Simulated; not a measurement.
**Electron–phonon scattering in ZnSiMo in the AlB2 type**

Question: is the lattice of ZnSiMo in the AlB2 type stable, and if so, what are its coupling constant and resistivity?

Calculated with an electronic-structure code; DFT PBE, scalar-relativistic, plane waves, PAW; PAW set soft_1.

The structure was built from a prototype and need not be the compound's stable phase.

### 1. The structure

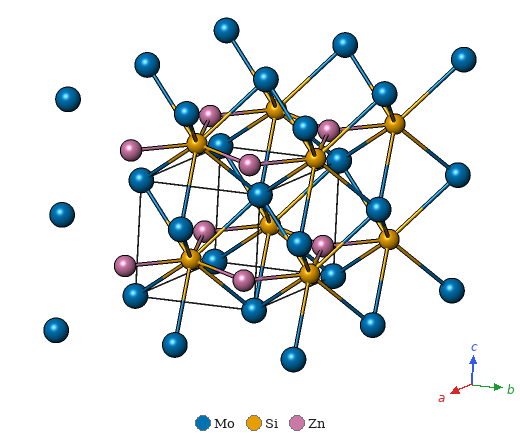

Start, viewed from a free direction; molybdenum blue, silicon orange, zinc pink. 2×2×2 cells are drawn. Bonds to atoms that aren't drawn are left out. Some periodic images of atoms are drawn too.

### 2. Rough relaxation

Large forces or a large pressure at the start call for a first relaxation with loose thresholds.

Input file input.yaml:

```yaml
crystal:
  lattice:
    - [3.82164, 0.0, 0.0]
    - [-1.91082, 3.30964, 0.0]
    - [0.0, 0.0, 4.01272]
  atoms:
    - { symbol: Mo, position: [0.0, 0.0, 0.0] }
    - { symbol: Si, position: [0.33333333, 0.66666667, 0.5] }
    - { symbol: Zn, position: [0.66666667, 0.33333333, 0.5] }
kpoints:
  mp_grid: { grid: [6, 6, 6] }
hamiltonian:
  xc: pbe
  pseudopotentials: { kind: paw, paw: { folder: soft_1 } }
scf:
  occupations: { method: gaussian, width: 0.1 }
output:
  forces: true
  stress: true
  eigenvalues: true
relax:
  adjacent_minimum: "off"
  f_tol: 0.05
  max_steps: 80
  cell: { stress_tol: 0.5 }
```

Command:

```console
$ dft run input.yaml --threads 4 --pin off --max-ram 12288MiB --backend cpu --events-out ev --progress --plain --runs-dir out
```

Numbers of over 12 decimals in the logs are rounded to 6 here.

What it wrote:

```text
The last accepted step is kept in <dir> (removed where the run ends without a failure and the disk answers)
Engine: dft, aarch64-unknown-linux-gnu
Pseudopotentials: kind: paw
Pseudopotential: Mo, paw, valence charge 14, recommended cutoff 420 eV (normal), soft_1/Mo.paw
Pseudopotential: Si, paw, valence charge 4, recommended cutoff 420 eV (normal), soft_1/Si.paw
Pseudopotential: Zn, paw, valence charge 12, recommended cutoff 420 eV (normal), soft_1/Zn.paw
Functional definition: PBE
  parameter kappa = 0.804
  parameter beta = 0.066725
  exchange = pbe_x(kappa = kappa, mu = beta*pi^2/3)
  correlation = pbe_c(beta = beta)
Crystal: 3 atoms, lattice volume = 50.754 Å³
Basis set: ecut = 420 eV, 985 PW (Γ), exchange–correlation on 54×54×54 points (8 copies of the dense FFT grid, shifted against one another)
Bands: 19, of which v1, the nominal top of the filled ones, is band 15 counted from 1 (14 counted from 0)
Symmetry: 12 space group operations
Space group: P-6m2 (ITA 187), of the structure as read, at distance tolerance 3.7e-5 Å
k-points: 28 of 216 (time reversal used)
Non-local potential: Mo, projectors of the file, l = 0: 3, l = 1: 2, l = 2: 2, l = 3: 1
Non-local potential: Si, projectors of the file, l = 0: 2, l = 1: 2, l = 2: 1
Non-local potential: Zn, projectors of the file, l = 0: 2, l = 1: 2, l = 2: 3, l = 3: 1
PAW form: soft (Blöchl's): semilocal exchange-correlation on the pseudo side does not see the compensation charge
PAW one-centre angular grid: Mo, 590 points (default); XC on 64 Gauss nodes
PAW one-centre angular grid: Si, 110 points (default); XC on 64 Gauss nodes
PAW one-centre angular grid: Zn, 590 points (default); XC on 64 Gauss nodes
Initial density: superposition of atomic densities (chi_scale 0.1, normalization cell, long waves kept (reshape's long-wave potential 0.00 eV rms))
Initial wavefunctions: pseudopotential atomic-orbital guess
Functional: x = pbe(κ = 0.804, μ = 0.219515), c = pbe(β = 0.066725)
SCF iter   1: F=—  HF=-8911.391096 eV  |F-HF|=—  |Δ(HF+E_count)|=         —  Δρ=1.14e-1  dr2=1.46e1  ethr=3.10e-3  ⟨swp⟩=6.1  Hψ=3009  notcnv=0
preconditioner: auto → Kerker (q_TF=auto, 2.499 Å⁻¹)  [metal: Δε(μ)=0.096 eV  Ē_g=8.573 eV  σ=0.100 eV  W_gap=0.48  n_scr=20 (ndim 8)  ℏωp=24.4 eV  f_vac=0.000  D(μ)=1.90/eV (n_scr^D=20)]
SCF iter   2: F=—  HF=-8908.695055 eV  |F-HF|=—  |Δ(HF+E_count)|=    2.70e0  Δρ=2.36e-2  dr2=2.89e-1  ethr=3.10e-3  ⟨swp⟩=3.0  Hψ=1349  notcnv=0  defer=2
SCF iter   3: F=—  HF=-8908.680291 eV  |F-HF|=—  |Δ(HF+E_count)|=   1.48e-2  Δρ=1.20e-2  dr2=4.17e-2  ethr=9.62e-4  ⟨swp⟩=2.6  Hψ=1082  notcnv=0
SCF iter   4: F=—  HF=-8908.695821 eV  |F-HF|=—  |Δ(HF+E_count)|=   1.55e-2  Δρ=1.07e-2  dr2=3.36e-2  ethr=1.39e-4  ⟨swp⟩=2.1  Hψ=990  notcnv=0
SCF iter   5: F=—  HF=-8908.683202 eV  |F-HF|=—  |Δ(HF+E_count)|=   1.26e-2  Δρ=1.75e-3  dr2=1.48e-3  ethr=1.12e-4  ⟨swp⟩=2.0  Hψ=1125  notcnv=0
SCF iter   6: F=—  HF=-8908.683368 eV  |F-HF|=—  |Δ(HF+E_count)|=   1.66e-4  Δρ=8.17e-4  dr2=4.59e-4  ethr=4.93e-6  ⟨swp⟩=2.0  Hψ=958  notcnv=0
SCF iter   7: F=—  HF=-8908.683290 eV  |F-HF|=—  |Δ(HF+E_count)|=   7.80e-5  Δρ=1.98e-4  dr2=2.57e-5  ethr=1.53e-6  ⟨swp⟩=2.4  Hψ=769  notcnv=0
SCF iter   8: F=—  HF=-8908.683310 eV  |F-HF|=—  |Δ(HF+E_count)|=   1.99e-5  Δρ=3.31e-5  dr2=8.92e-7  ethr=8.57e-8  ⟨swp⟩=2.4  Hψ=814  notcnv=0
SCF iter   9: F=—  HF=-8908.683310 eV  |F-HF|=—  |Δ(HF+E_count)|=   9.03e-8  Δρ=1.41e-5  dr2=1.06e-7  ethr=3.33e-10  ⟨swp⟩=6.0  Hψ=2513  notcnv=0
SCF iter  10: F=-8908.683310 eV  HF=-8908.683310 eV  |F-HF|=3.59e-9  |Δ(HF+E_count)|=   2.03e-8  Δρ=4.82e-6  dr2=8.88e-9  ethr=3.33e-10  ⟨swp⟩=4.1  Hψ=1813  notcnv=0
SCF 1 converged in 10 iterations: F = -8908.683310 eV  dr2 = 8.88e-9
  greatest PAW one-centre occupation: 0.999 electrons in one spin orbital (limit 2), on the Mo atom at site 0 (counted from 0), in its partial waves of l = 0
relax step   1: F+E_penalty+E_count = -8908.68331006 eV  Δ(F+E_penalty+E_count) = +0.000e0 eV  max|allowed force component| = 8.327e-17 eV/Å  Δτ_max = 0.0000 Å  P = -9.182 GPa  Ω = 50.754 Å³  (10 SCF iters, dr2 threshold 1.00e-7 eV, accepted)
Crystal: 3 atoms, lattice volume = 48.412 Å³
Basis set: ecut = 420 eV, 913 PW (Γ), exchange–correlation on 54×54×54 points (8 copies of the dense FFT grid, shifted against one another)
Initial density: handed on by an earlier stage of this run
Initial wavefunctions: those handed on with the density
iter 1 solved again at ethr=3.98e-5 eV; its pass at ethr=3.10e-3 eV (dr2=1.19e-2 eV) is discarded
SCF iter   1: F=—  HF=-8909.101672 eV  |F-HF|=—  |Δ(HF+E_count)|=         —  Δρ=5.70e-3  dr2=1.14e-2  ethr=3.98e-5  ⟨swp⟩=1.8  Hψ=3475  notcnv=0
preconditioner: auto → Kerker (q_TF=auto, 2.519 Å⁻¹)  [metal: Δε(μ)=0.054 eV  Ē_g=7.780 eV  σ=0.100 eV  W_gap=0.29  n_scr=20 (ndim 8)  ℏωp=25.0 eV  f_vac=0.000  D(μ)=2.27/eV (n_scr^D=20)]
SCF iter   2: F=—  HF=-8909.099690 eV  |F-HF|=—  |Δ(HF+E_count)|=   1.98e-3  Δρ=2.73e-3  dr2=2.04e-3  ethr=3.79e-5  ⟨swp⟩=2.4  Hψ=852  notcnv=0
SCF iter   3: F=—  HF=-8909.099629 eV  |F-HF|=—  |Δ(HF+E_count)|=   6.03e-5  Δρ=1.09e-3  dr2=4.32e-4  ethr=6.81e-6  ⟨swp⟩=2.0  Hψ=677  notcnv=0
SCF iter   4: F=—  HF=-8909.099589 eV  |F-HF|=—  |Δ(HF+E_count)|=   4.02e-5  Δρ=7.73e-4  dr2=1.38e-4  ethr=1.44e-6  ⟨swp⟩=2.1  Hψ=807  notcnv=0
SCF iter   5: F=—  HF=-8909.099544 eV  |F-HF|=—  |Δ(HF+E_count)|=   4.55e-5  Δρ=1.85e-4  dr2=9.46e-6  ethr=4.60e-7  ⟨swp⟩=2.2  Hψ=784  notcnv=0
SCF iter   6: F=—  HF=-8909.099544 eV  |F-HF|=—  |Δ(HF+E_count)|=   5.60e-7  Δρ=4.13e-5  dr2=6.35e-7  ethr=3.15e-8  ⟨swp⟩=2.4  Hψ=865  notcnv=0
SCF iter   7: F=-8909.099544 eV  HF=-8909.099544 eV  |F-HF|=2.65e-8  |Δ(HF+E_count)|=   3.71e-8  Δρ=1.74e-5  dr2=1.01e-7  ethr=1.00e-9  ⟨swp⟩=5.8  Hψ=2399  notcnv=0
SCF 2 converged in 7 iterations: F = -8909.099544 eV  dr2 = 1.01e-7
relax step   2: F+E_penalty+E_count = -8909.09954416 eV  Δ(F+E_penalty+E_count) = -4.162e-1 eV  max|allowed force component| = 8.943e-17 eV/Å  Δτ_max = 0.0000 Å  P = -6.700 GPa  Ω = 48.412 Å³  energy of the carried Pulay correction = +5.419e-4 eV  (7 SCF iters, dr2 threshold 3.00e-7 eV, accepted)
Crystal: 3 atoms, lattice volume = 46.589 Å³
Basis set: ecut = 420 eV, 901 PW (Γ), exchange–correlation on 54×54×54 points (8 copies of the dense FFT grid, shifted against one another)
iter 1 solved again at ethr=5.86e-5 eV; its pass at ethr=3.10e-3 eV (dr2=1.76e-2 eV) is discarded
SCF iter   1: F=—  HF=-8909.481718 eV  |F-HF|=—  |Δ(HF+E_count)|=         —  Δρ=7.28e-3  dr2=1.74e-2  ethr=5.86e-5  ⟨swp⟩=1.0  Hψ=3763  notcnv=0
[...]
SCF iter   5: F=—  HF=-8909.478874 eV  |F-HF|=—  |Δ(HF+E_count)|=   1.67e-5  Δρ=8.25e-5  dr2=1.39e-6  ethr=7.06e-8  ⟨swp⟩=2.5  Hψ=914  notcnv=0
SCF iter   6: F=-8909.478873 eV  HF=-8909.478873 eV  |F-HF|=5.85e-8  |Δ(HF+E_count)|=   4.17e-7  Δρ=1.58e-5  dr2=5.48e-8  ethr=1.00e-9  ⟨swp⟩=7.4  Hψ=2834  notcnv=0
SCF 3 converged in 6 iterations: F = -8909.478873 eV  dr2 = 5.48e-8
relax step   3: F+E_penalty+E_count = -8909.47887315 eV  Δ(F+E_penalty+E_count) = -3.793e-1 eV  max|allowed force component| = 9.869e-17 eV/Å  Δτ_max = 0.0000 Å  P = -4.790 GPa  Ω = 46.589 Å³  energy of the carried Pulay correction = +9.813e-4 eV  (6 SCF iters, dr2 threshold 3.00e-7 eV, accepted)
[... from here on, the SCF cycles and remarks between the steps are left out ...]
relax step   4: F+E_penalty+E_count = -8909.83125825 eV  Δ(F+E_penalty+E_count) = -3.524e-1 eV  max|allowed force component| = 2.097e-16 eV/Å  Δτ_max = 0.0000 Å  P = -2.886 GPa  Ω = 44.912 Å³  energy of the carried Pulay correction = +1.400e-3 eV  (6 SCF iters, dr2 threshold 3.00e-7 eV, accepted)
relax step   5: F+E_penalty+E_count = -8910.09487421 eV  Δ(F+E_penalty+E_count) = -2.636e-1 eV  max|allowed force component| = 1.511e-16 eV/Å  Δτ_max = 0.0000 Å  P = -0.726 GPa  Ω = 43.471 Å³  energy of the carried Pulay correction = +1.771e-3 eV  (6 SCF iters, dr2 threshold 3.00e-7 eV, accepted)
relax step   6: F+E_penalty+E_count = -8910.32383337 eV  Δ(F+E_penalty+E_count) = -2.290e-1 eV  max|allowed force component| = 6.785e-17 eV/Å  Δτ_max = 0.0000 Å  P = +0.289 GPa  Ω = 42.455 Å³  energy of the carried Pulay correction = +2.039e-3 eV  (7 SCF iters, dr2 threshold 3.00e-7 eV, accepted)
relax step   7: F+E_penalty+E_count = -8910.53587050 eV  Δ(F+E_penalty+E_count) = -2.120e-1 eV  max|allowed force component| = 4.934e-17 eV/Å  Δτ_max = 0.0000 Å  P = +2.290 GPa  Ω = 41.445 Å³  energy of the carried Pulay correction = +2.312e-3 eV  (6 SCF iters, dr2 threshold 3.00e-7 eV, accepted)
relax step   8: F+E_penalty+E_count = -8910.63964161 eV  Δ(F+E_penalty+E_count) = -1.038e-1 eV  max|allowed force component| = 7.903e-18 eV/Å  Δτ_max = 0.0000 Å  P = +7.027 GPa  Ω = 40.461 Å³  energy of the carried Pulay correction = +2.582e-3 eV  (6 SCF iters, dr2 threshold 3.00e-7 eV, accepted)
relax step   9: F+E_penalty+E_count = -8910.60423442 eV  Δ(F+E_penalty+E_count) = +3.541e-2 eV  max|allowed force component| = 6.476e-17 eV/Å  Δτ_max = 0.0000 Å  P = -8.530 GPa  Ω = 44.445 Å³  energy of the carried Pulay correction = +1.506e-3 eV  (7 SCF iters, dr2 threshold 3.00e-7 eV, rejected (line search))
relax step  10: F+E_penalty+E_count = -8910.67146821 eV  Δ(F+E_penalty+E_count) = -3.183e-2 eV  max|allowed force component| = 3.624e-17 eV/Å  Δτ_max = 0.0000 Å  P = -0.703 GPa  Ω = 42.203 Å³  energy of the carried Pulay correction = +2.100e-3 eV  (8 SCF iters, accepted)
relax step  11: F+E_penalty+E_count = -8910.67202249 eV  Δ(F+E_penalty+E_count) = -5.543e-4 eV  max|allowed force component| = 1.449e-16 eV/Å  Δτ_max = 0.0000 Å  P = -0.059 GPa  Ω = 42.032 Å³  energy of the carried Pulay correction = +2.147e-3 eV  (6 SCF iters, dr2 threshold 3.00e-7 eV, accepted)
Basis set: ecut = 420 eV, 795 PW (Γ), exchange–correlation on 60×60×36 points (8 copies of the dense FFT grid, shifted against one another)
Initial wavefunctions: pseudopotential atomic-orbital guess (no wavefunctions were taken with the density)
iter 1 solved again at ethr=4.45e-7 eV; its pass at ethr=3.10e-3 eV (dr2=1.33e-4 eV) is discarded
SCF iter   1: F=—  HF=-8910.673034 eV  |F-HF|=—  |Δ(HF+E_count)|=         —  Δρ=1.55e-3  dr2=3.68e-5  ethr=4.45e-7  ⟨swp⟩=2.8  Hψ=4058  notcnv=0
preconditioner: auto → none  [metal: Δε(μ)=0.090 eV  Ē_g=8.261 eV  σ=0.100 eV  W_gap=0.47  n_scr=8 (ndim 8)  ℏωp=26.9 eV  f_vac=0.000  D(μ)=1.99/eV (n_scr^D=20)]
SCF iter   2: F=—  HF=-8910.674059 eV  |F-HF|=—  |Δ(HF+E_count)|=   1.02e-3  Δρ=8.45e-4  dr2=2.96e-5  ethr=1.23e-7  ⟨swp⟩=2.1  Hψ=739  notcnv=0
SCF iter   3: F=—  HF=-8910.674372 eV  |F-HF|=—  |Δ(HF+E_count)|=   3.14e-4  Δρ=2.97e-4  dr2=1.90e-5  ethr=9.85e-8  ⟨swp⟩=2.0  Hψ=801  notcnv=0
SCF iter   4: F=—  HF=-8910.674368 eV  |F-HF|=—  |Δ(HF+E_count)|=   4.46e-6  Δρ=2.32e-5  dr2=3.17e-8  ethr=6.32e-8  ⟨swp⟩=2.0  Hψ=760  notcnv=0
SCF iter   5: F=—  HF=-8910.674367 eV  |F-HF|=—  |Δ(HF+E_count)|=   1.48e-6  Δρ=6.51e-6  dr2=3.72e-9  ethr=1.06e-10  ⟨swp⟩=2.1  Hψ=830  notcnv=0
SCF iter   6: F=-8910.674367 eV  HF=-8910.674367 eV  |F-HF|=7.09e-11  |Δ(HF+E_count)|=   1.77e-8  Δρ=5.85e-7  dr2=6.27e-11  ethr=1.00e-11  ⟨swp⟩=4.7  Hψ=2010  notcnv=0
SCF 12 converged in 6 iterations: F = -8910.674367 eV  dr2 = 6.27e-11
relax step  12: F+E_penalty+E_count = -8910.67436654 eV  Δ(F+E_penalty+E_count) = -2.344e-3 eV  max|allowed force component| = 1.473e-16 eV/Å  Δτ_max = 0.0000 Å  P = +0.140 GPa  Ω = 42.032 Å³  stress off target by 1.89e-1 GPa  SCF on the basis re-selected at this cell (its energy is not comparable with the rows above)  (6 SCF iters)
basis re-selected at this cell: Δ(F+E_penalty+E_count) = -2.344e-3 eV, ΔP = +0.199 GPa vs the last step (what re-selecting the basis moved, of the pressure what is left beyond the Pulay correction that the steps carried, after the strain that the cell walked since its last selection, with what the two solves' SCF thresholds leave and, on support functions, any second-order correction that the steps lacked; it is no measure of the basis error at this ecutwfc). The dense FFT grid was sized anew with the basis: this SCF ran on 30×30×18 points, the steps before it on 27×27×27, so part of this shift can come from that change (see relax.cell in the input reference). [rest of the remark cut]
SCF converged after 6 iterations
Free energy (F): -8910.674367 eV
Harris-Foulkes:  -8910.674367 eV  (|F-HF|=7.09e-11)
Internal energy: -8910.664412 eV  (E = F + TS)
E sigma→0 (E₀):  -8910.669389 eV
Entropy (-TS):   -0.009954 eV (-3.318 meV/atom)
Fermi energy:    15.919284 eV
--- Per-component energies (eV) ---
  E_band       = 11.871046
  E_kinetic    = 615.071667
  E_local      = -2831.480188  (includes V_loc(G=0)·N_el)
  E_nonlocal   = 986.921770
  E_hartree    = 1070.425453
  E_xc         = -313.248034
  E_vxc        = -321.543334  (∫ρ·V_xc dr)
  E_paw        = -5619.032467  (= ΣΔE_a)
  E_vpaw       = -577.949449  (= ΣTr[D̂ρ^β])
  E_aug_tail   = -0.000162  (compensation charges beyond the density's cutoff)
  E_ewald      = -2819.322450
  E_smearing   = -0.009954  (= −TS)
  E_closure    = 0.000000  (closes the sum)
  Σ components = -8910.674367   (vs F -8910.674367, Δ=0.00e0)
--- Forces (eV/Å), atoms counted from 1 ---
  atom   1  Mo    -0.00000000     0.00000000     0.00000000
  atom   2  Si    -0.00000000     0.00000000    -0.00000000
  atom   3  Zn     0.00000000     0.00000000     0.00000000
  max |Σ_I F_I| component: 2.80e-16 eV/Å
--- Stress (GPa, compression-positive) ---
        0.188646      -0.000000       0.000000
       -0.000000       0.188646      -0.000000
        0.000000      -0.000000       0.042104
  P = ⅓ Tr σ = 0.1398 GPa (1.398 kbar)
--- Band table (eV; the first three rows and the last of 28) ---
  k-point 0: bands = [... 11 lower, 11.1876, 12.0445, 14.1240, 17.0326, 17.0326, 17.5970, 17.5970, 20.2343]
  k-point 1: bands = [... 11 lower, 11.7692, 13.0670, 14.6019, 14.9517, 14.9517, 19.0322, 19.5609, 19.5609]
  k-point 2: bands = [... 11 lower, 13.1191, 13.1191, 13.4002, 13.4002, 15.9630, 18.3188, 18.4166, 18.4166]
  k-point 27: bands = [... 11 lower, 11.1423, 13.3947, 13.7814, 15.8613, 16.3057, 16.8542, 17.2229, 17.8840]
--- Relaxed structure (11 steps of the walk, 10 accepted, 1 SCFs on fresh bases) ---
  F+E_penalty+E_count = -8910.67436654 eV   max|allowed force component| = 1.473e-16 eV/Å   (the final SCF, on the basis selected at the relaxed cell)
  cell:  # Å, volume = 42.0317 Å³
    - [4.285640, 0, 0.0]
    - [-2.142820, 3.711473, 0.0]
    - [0.0, 0.0, 2.642499]
  atoms:
    - { symbol: Mo, position: [0, 0, 0.0] }
    - { symbol: Si, position: [0.333333, 0.666667, 0.500000] }
    - { symbol: Zn, position: [0.666667, 0.333333, 0.500000] }
```

It took 13 s on 4 threads of Arm Neoverse V2, shared host; peak memory 0.27 GiB; 47 s of CPU time.

Relaxation path:

```csv
step,energy less that of the first step (eV),largest force component (eV/Å),pressure (GPa),volume (Å³)
1,0.0000,0.0000,-9.18,50.75
2,-0.4162,0.0000,-6.70,48.41
3,-0.7956,0.0000,-4.79,46.59
4,-1.1479,0.0000,-2.89,44.91
5,-1.4116,0.0000,-0.73,43.47
6,-1.6405,0.0000,0.29,42.46
7,-1.8526,0.0000,2.29,41.44
8,-1.9563,0.0000,7.03,40.46
9,-1.9209,0.0000,-8.53,44.44
10,-1.9882,0.0000,-0.70,42.20
11,-1.9887,0.0000,-0.06,42.03
12*,-1.9911,0.0000,0.14,42.03
```

Relaxation steps marked * repeat the geometry before them on a plane-wave basis chosen anew for their cell, so energy and pressure can jump there. Relaxation step 9 was tried and not accepted.

Forces are held to the 12 operations that the run works with; a distortion that breaks them can't arise in this run.

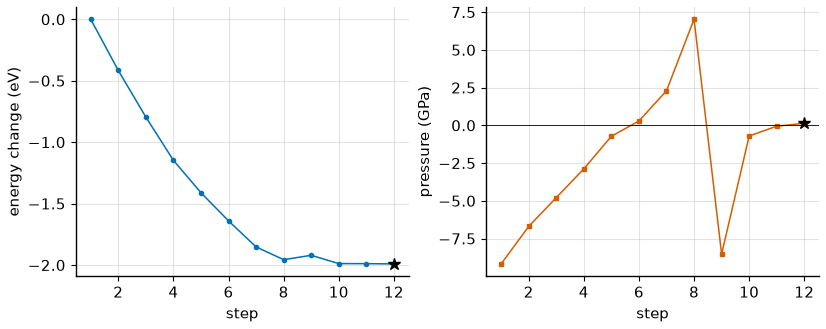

Energy and pressure along the relaxation. Stars mark steps on a basis chosen anew.

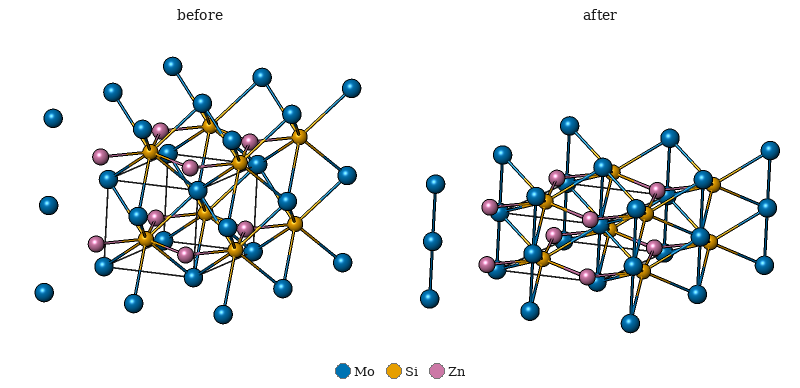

Before and after, at one scale. Bonds to atoms that aren't drawn are left out.

```csv
cell as run,before,after,change
a (Å),3.822,4.286,+12.1 %
b (Å),3.822,4.286,+12.1 %
c (Å),4.013,2.642,-34.1 %
volume (Å³/atom),16.92,14.01,-17.2 %
```

Final coordinates:

```xyz
3
Lattice="4.2856 0.0000 0.0000 -2.1428 3.7115 0.0000 0.0000 0.0000 2.6425" Properties=species:S:1:pos:R:3 pbc="T T T"
Mo    0.0000    0.0000    0.0000
Si    0.0000    2.4743    1.3212
Zn    2.1428    1.2372    1.3212
```

This step gave:

- pressure: 0.1398 GPa
- volume per atom: 14.01 Å³/atom
- metallic on mesh: yes
- gap on the k-mesh: 0 eV

The largest force is now zero by symmetry and the largest stress component 0.19 GPa.

### 3. Relaxation

Lattice constant and positions set the bands and the force constants, so the cell is relaxed first.

input.yaml, the sections that differ from step 2:

```yaml
crystal:
  lattice:
    - [4.2856403196, 0.0, 0.0]
    - [-2.1428201598, 3.7114733882, 0.0]
    - [0.0, 0.0, 2.6424993184]
  atoms:
    - { symbol: Mo, position: [0.0, 0.0, 0.0] }
    - { symbol: Si, position: [0.3333333333, 0.6666666667, 0.5] }
    - { symbol: Zn, position: [0.6666666667, 0.3333333333, 0.5] }
kpoints:
  mp_grid: { grid: [9, 9, 12] }
relax:
  adjacent_minimum: "off"
  f_tol: 0.005
  max_steps: 80
  cell: { stress_tol: 0.05 }
# hamiltonian, scf, output: as in step 2
```

What it wrote:

```text
[the first part of the log is left out]
  E_vxc        = -321.504405  (∫ρ·V_xc dr)
  E_paw        = -5619.028200  (= ΣΔE_a)
  E_vpaw       = -577.922570  (= ΣTr[D̂ρ^β])
  E_aug_tail   = -0.000163  (compensation charges beyond the density's cutoff)
  E_ewald      = -2818.814514
  E_smearing   = -0.008972  (= −TS)
  E_closure    = 0.000000  (closes the sum)
  Σ components = -8910.692855   (vs F -8910.692855, Δ=0.00e0)
[...]
--- Stress (GPa, compression-positive) ---
       -0.033972       0.000000       0.000000
        0.000000      -0.033972      -0.000000
        0.000000      -0.000000       0.002817
  P = ⅓ Tr σ = -0.0217 GPa (-0.217 kbar)
--- Band table (eV; the first three rows and the last of 84) ---
[...]
--- Relaxed structure (3 steps of the walk, 3 accepted, 1 SCFs on fresh bases) ---
[...]
cell:  # Å, volume = 42.0608 Å³
    - [4.285346, 0.0, 0.0]
    - [-2.142673, 3.711218, 0.0]
    - [0.0, 0.0, 2.644695]
  atoms:
    - { symbol: Mo, position: [0, 0, 0.0] }
    - { symbol: Si, position: [0.333333, 0.666667, 0.500000] }
    - { symbol: Zn, position: [0.666667, 0.333333, 0.500000] }
```

Wall time 8.9 s (4 threads); peak memory 0.35 GiB; 34 s of CPU time.

Little changed from the start: no atom moved by 0.005 Å and no cell edge by 0.1 %.

Numbers from this step:

- pressure: -0.02171 GPa
- volume per atom: 14.02 Å³/atom

The largest force is now zero by symmetry and the largest stress component 0.034 GPa.

(Part 1 of 5 ends here.)

[Logs are printed without paths, hosts, clocks, repeated set-up lines and the standing remarks that a program may print on its own settings, such as how far it seeks lower states.]

[Hosts, paths, dates, database ids (printed as entryN), source tags and the programs' standing remarks are cut or masked in the printed files.]
